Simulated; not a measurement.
Single-point calculation of CF (charge +2)

CF, charge +2, multiplicity 2, computed with B3LYP/def2-TZVP, UKS, dispersion D4.

The geometry was optimised with B3LYP-D4/def2-TZVP.

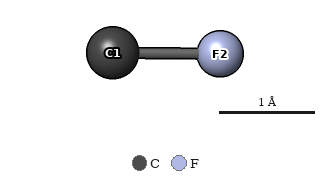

Figure 1. The structure (ball-and-stick view, seen at a tilt; atoms are numbered from 1 in the order of the input).

Results in brief

```tsv
quantity	value
outcome	converged
total energy	−136.542117 hartree
SCF energy	−136.541889 hartree
dispersion energy	−0.000228 hartree
basis functions	62
⟨S²⟩	0.760
SCF solution under orbital rotations	stable
hardware	1 thread of AMD EPYC (Zen 5), 64 GiB of memory available, shared host
peak memory	0.11 GiB
```

Input
```yaml
crystal:
  periodic: [false, false, false]
  atoms:
    - {symbol: C, position_ang: [0.493560, -0.161251, 0.253833]}
    - {symbol: F, position_ang: [-0.493560, 0.161251, -0.253833]}
basis:
  gaussian:
    orbitals: def2-TZVP
total_charge: 2
magnetization:
  spin_polarized: true
  initial_magnetization: 1
hamiltonian:
  xc: {name: B3LYP}
  dispersion: d4
```

Run as:
```bash
dft run in.yaml --threads 1 --pin off --max-ram 3480MiB --events-out events.jsonl --progress --plain --runs-dir runs
```

Log
```
Functional definition: B3LYP
  name "B3LYP"
  parameter a0 = 0.2
  parameter ax = 0.72
  parameter ac = 0.81
  exchange = (1 - a0 - ax)*slater_x + ax*b88_x + a0*exact_x
  correlation = (1 - ac)*vwn_rpa_c + ac*lyp_c
336 factors; their error is unknown
mean field evaluation 1: about -3687.5934 eV, gradient 1.0e2 eV
mean field evaluation 2: about -3475.6120 eV, gradient 2.1e2 eV
mean field evaluation 4: about -3715.4278 eV, gradient 4.3e0 eV
mean field evaluation 8: about -3715.4938 eV, gradient 1.3e-1 eV
mean field evaluation 16: about -3715.4940 eV, gradient 2.3e-5 eV
mean field -3715.49398522 eV, -136.5418855046 hartree, gradient 2.3e-5 eV, S^2 0.759637; 0 other end points of the search recorded, 0 dependent functions left out
reference -3715.49408101 eV, -136.5418890247 hartree; 7, 6 occupied and 55, 56 virtual orbitals, 336 factors
Total energy: -3715.50029645 eV, -136.5421174380 hartree
```

Time and hardware: the run behind this (2 atoms in its input) took 0.36 s of wall time on one thread of AMD EPYC 9R45 (Zen 5). The machine was shared with other jobs. The program was a development build.
